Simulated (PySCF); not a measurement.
## TaCl₂: frequency calculation

TaCl₂, multiplicity 2, computed with UKS-based PBE0, Ta def2-TZVP with ECP60, Cl def2-TZVP; non-relativistic Hamiltonian with a scalar-relativistic core potential; density fitting (PySCF 2.14.0).

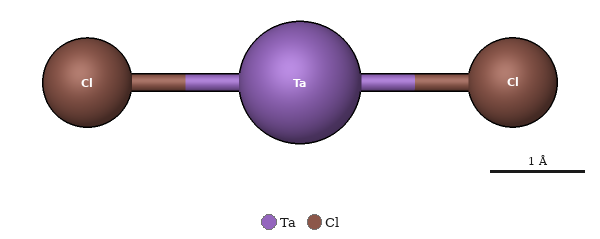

Figure 1. The input geometry (ball-and-stick view, seen on its broad side). Sticks mark near contacts.

The input:
```python
from pyscf import gto, scf, dft
mol = gto.M(atom='''
Ta    -0.000000     0.000000     0.000000
Cl    -0.000000    -0.000000     2.274438
Cl     0.000000     0.000000    -2.274438''',
    basis={'Ta': 'def2-TZVP', 'Cl': 'def2-TZVP'},
    ecp={'Ta': 'def2-TZVP'},
    charge=0, spin=1)
mf = dft.UKS(mol, xc='PBE0')
mf.grids.atom_grid = (75, 302)
aux = {'Ta': 'def2-universal-JKFIT', 'Cl': 'def2-universal-JKFIT'}
mf = mf.density_fit(auxbasis=aux)
mf.conv_tol = 1e-09
mf.diis_space = 10
mf.max_cycle = 60
mf.verbose = 4
mf.kernel()
```

The script is an equivalent of the set-up of the self-consistent field. The run itself was carried out by a driver, which started from the orbitals of the step before it where there was one and computed the further properties.

Hardware: 4 threads of Arm Neoverse V1, 24 GiB of memory available, shared host.

Run as:
```bash
OMP_NUM_THREADS=4 python axn.py task.json out
```

The program's output:
```
init E= -977.171921870562
  alpha nocc = 24  HOMO = -0.232248830268097  LUMO = -0.083911434539932
  beta  nocc = 23  HOMO = -0.226756451024983  LUMO = -0.0924519286685513
  HOMO = -0.226756451025  LUMO = -0.0924519286686  gap/eV = 3.65461
cycle= 1 E= -977.171921870563  delta_E= -2.27e-13  |g|= 3.88e-07  |ddm|= 6.16e-07
  alpha nocc = 24  HOMO = -0.232249039993947  LUMO = -0.0839115900327748
  beta  nocc = 23  HOMO = -0.226756612683744  LUMO = -0.0924521106825091
  HOMO = -0.226756612684  LUMO = -0.0924521106825  gap/eV = 3.65461
Extra cycle  E= -977.171921870562  delta_E= 4.55e-13  |g|= 7.12e-07  |ddm|= 1.12e-06
converged SCF energy = -977.171921870562  <S^2> = 1.4466599  2S+1 = 2.6051179
```

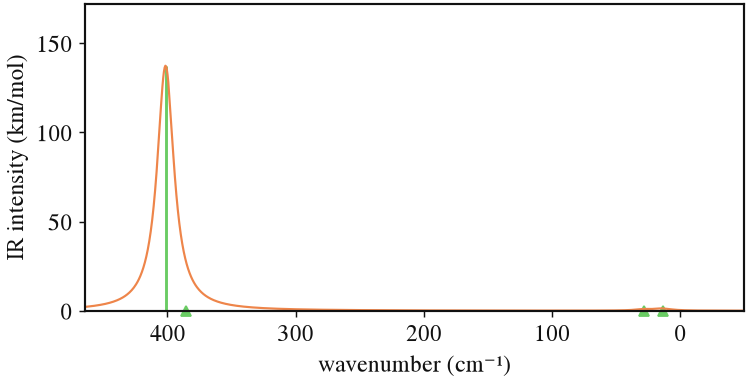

Figure 2. Harmonic infrared spectrum, unscaled: sticks (degenerate modes added up, dark ones marked on the axis) with a Lorentzian envelope of 16 cm⁻¹ full width, scaled to the tallest stick. 4 modes from 13 to 401 cm⁻¹, none imaginary. The strongest line is at 401 cm⁻¹ (137 km/mol). All modes, in cm⁻¹ (km/mol): 13 (1.1), 28 (0.7), 386 (0.0), 401 (137). The two bends of a linear molecule should be equal; they aren't, because the electronic state found breaks the axial symmetry.

Results in brief:

- outcome: converged
- total energy: −977.171922 hartree
- ⟨S²⟩: 1.447
- zero-point energy: 0.001888 hartree
- dipole moment: 0.00 D
- wavenumbers, lowest and highest: 13 and 401 cm⁻¹
- wall time: 33 s (CPU time 1.7 min)
- peak memory: 1 GiB

Remarks:

Checks after the run noted: the SCF density has lower symmetry than the nuclear frame; a mode under 25 cm-1 is near the numerical noise; spin contamination. ⟨S²⟩ is 1.45 against 0.75 for a pure state: the solution is spin-contaminated.
